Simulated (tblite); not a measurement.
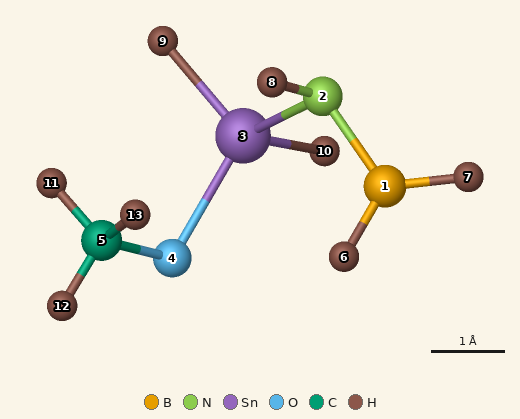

**Figure 1.** The structure (ball-and-stick view, seen at a tilt; atoms are numbered from 1 in the order of the input). Sticks mark near contacts.

## Run report: CH8BNOSn, single-point calculation

- system: CH8BNOSn, SMILES B[NH][SnH2][O]C
- method: GFN2-xTB, R-SCC, ddCOSMO solvent (tblite 0.8.0)

The geometry: force field.

**Log**
```
------------------------------------------------------------
  cycle        total energy    energy error   density error
------------------------------------------------------------
      1     -16.17042434053  -1.6274649E+01   4.3424738E-01
      2     -16.28707184053  -1.1664750E-01   2.1229083E-01
      3     -16.36400789232  -7.6936052E-02   2.5219998E-01
      4     -16.46184630268  -9.7838410E-02   9.5541917E-02
      5     -16.47620327996  -1.4356977E-02   3.7282064E-02
      6     -16.47752811360  -1.3248336E-03   9.6051853E-03
      7     -16.47747107374   5.7039856E-05   8.2901134E-03
      8     -16.47754492924  -7.3855500E-05   4.6819423E-03
      9     -16.47757123431  -2.6305067E-05   1.3277148E-03
     10     -16.47757354863  -2.3143203E-06   3.7496346E-04
     11     -16.47757376298  -2.1435327E-07   1.3759425E-04
     12     -16.47757377640  -1.3415139E-08   5.7139231E-05
     13     -16.47757377992  -3.5217518E-09   2.4826028E-05
     14     -16.47757378037  -4.5156412E-10   6.1743976E-06
------------------------------------------------------------

 total:                                   0.241 sec
Energy: -43261.86336933 kJ/mol
HOMO -10.5247 eV
LUMO -7.5314 eV, gap 2.9933 eV
|mu|: 2.6395 D, components -1.8763 1.4919 -1.1050
Charges: B1=+0.3170 N2=-0.3928 Sn3=+0.3175 O4=-0.4195 C5=+0.0534 H6=-0.1182 H7=-0.0823 H8=+0.1836 H9=+0.0258 H10=-0.0041 H11=+0.0428 H12=+0.0543 H13=+0.0224
```

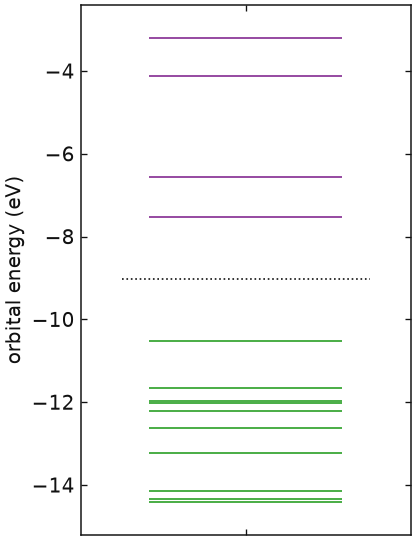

**Figure 2.** Orbital energies near the frontier; the dotted line parts filled from empty levels, and levels within 0.02 eV of each other stand side by side. Highest filled −10.52 eV, lowest empty −7.53 eV, 2.99 eV apart.

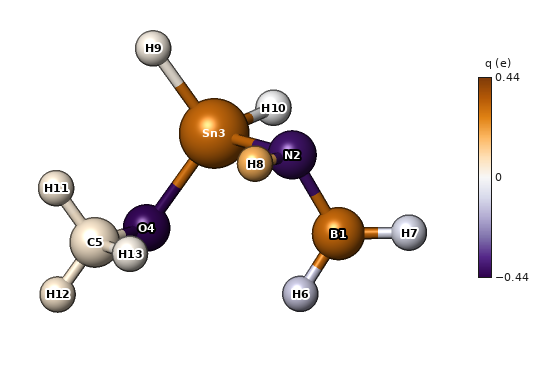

**Figure 3.** Mulliken charges, as the colour of each atom (ball-and-stick view, seen at a tilt; atoms are numbered from 1 in the order of the input). By element: B +0.32, N −0.39, Sn +0.32, O −0.42, C +0.05 and H −0.12 to +0.18 e.

This output came from the following input.

**Input (run.py)**
```python
import json
import numpy as np
from tblite.interface import Calculator
from tblite.interface import symbols_to_numbers

symbols = list(map(str, np.loadtxt("molecule.xyz", skiprows=2, usecols=0, dtype=str, ndmin=1)))
numbers = np.array(symbols_to_numbers(symbols))
positions = np.loadtxt("molecule.xyz", skiprows=2, usecols=(1, 2, 3), ndmin=2) / 0.529177210903

xtb = Calculator("GFN2-xTB", numbers, positions, charge=0, uhf=0)
xtb.add("ddX-solvation", 8, "cosmo")
result = xtb.singlepoint()

print(f"Energy: {result.get('energy') * 2625.4996:.8f} kJ/mol")
eps = np.atleast_2d(result.get("orbital-energies")) * 27.211386
occ = np.atleast_2d(result.get("orbital-occupations"))
filled = occ.sum(axis=0) if eps.shape[0] == 1 else occ[0]
homo = np.nonzero(filled > 0.5)[0].max()
print(f"HOMO {eps[0, homo]:.4f} eV")
if homo + 1 < eps.shape[1]:
    print(f"LUMO {eps[0, homo + 1]:.4f} eV, gap {eps[0, homo + 1] - eps[0, homo]:.4f} eV")
mu = result.get("dipole") * 2.541746
print(f"|mu|: {np.linalg.norm(mu):.4f} D, components " + " ".join(f"{c:.4f}" for c in mu))
q = result.get("charges")
print("Charges:", " ".join(f"{s}{i + 1}={c:+.4f}" for i, (s, c) in enumerate(zip(symbols, q))))
out = {k: np.asarray(result.get(k)).tolist() for k in ("energy", "gradient", "charges", "dipole", "orbital-energies", "orbital-occupations")}
out.update(symbols=symbols, positions=(positions * 0.529177210903).tolist())
json.dump(out, open("results.json", "w"))
```

**File molecule.xyz**
```
13

B     -0.918500    -0.983400     1.799800
N     -0.494700     0.490100     1.595800
Sn     1.159400     0.423700     0.394000
O      0.888000    -0.630900    -1.238400
C     -0.115200     0.071000    -2.012800
H     -1.271700    -1.581400     0.853300
H     -1.040200    -1.381800     2.880900
H     -1.193200     1.009500     1.049000
H      1.660000     2.066300     0.000900
H      2.499300    -0.331000     1.321300
H      0.282500     1.069400    -2.267600
H     -0.314200    -0.481400    -2.906400
H     -1.121000     0.225200    -1.454900
```

Launched with:
```bash
python run.py
```

**Key numbers**

```tsv
quantity	value
outcome	converged
total energy	−16.477574 hartree
basis functions	33
largest force	2.443 eV/Å
HOMO	−10.52 eV
LUMO	−7.53 eV
dipole moment	2.64 D
hardware	1 thread of Arm Neoverse V1, 24 GiB of memory available, shared host
peak memory	0.12 GiB
```

Settings chosen away from the usual ones: epsilon.

Run time: the tblite run behind this (13 atoms in its input) needed 0.38 s of wall time on one thread of Arm Neoverse V1. The machine was shared, so the time is rough.
